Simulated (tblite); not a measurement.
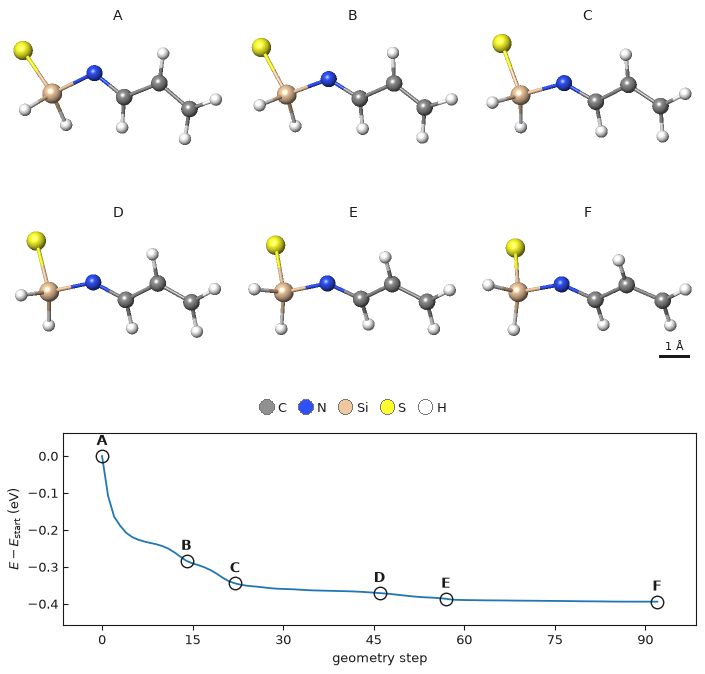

Frames of a relaxation of C3H6NSSi (multiplicity 2), marked on the history of the run. A ball-and-stick model, seen at a tilt.

Method: tblite 0.8.0, GFN2-xTB geometry optimisation, gas phase. 

What happens along the run?

Answer. The atom that moves furthest after the best rigid fit is an H atom (0.85 Å). Largest moves by element: H 0.85 Å, S 0.79 Å, N 0.50 Å, C 0.22 Å, Si 0.18 Å. Near-neighbour distances that change, for instance: N–Si 1.797 → 1.717 Å, C–N 1.307 → 1.258 Å, C–C 1.358 → 1.330 Å, H–Si 1.478 → 1.453 Å. Bond angles that change, for instance: C–N–Si 116.2° → 135.5°, N–Si–H 107.7° → 117.1°, C–C–H 124.3° → 115.6°. Among other motions, groups turn about N–Si by about 50°. Over 92 geometry steps the energy falls by 0.394 eV. The run took 0.48 s on 1 thread of Intel(R) Xeon(R) 6975P-C (shared host). From step 0 to 14: an H atom moves most (0.23 Å), energy −0.284 eV. From step 14 to 22: an H atom moves most (0.33 Å), energy −0.061 eV. From step 22 to 46: S and H atoms move most (0.18 Å), energy −0.026 eV. From step 46 to 57: the S atom moves most (0.26 Å), energy −0.015 eV. From step 57 to 92: an H atom moves most (0.23 Å), energy −0.008 eV.
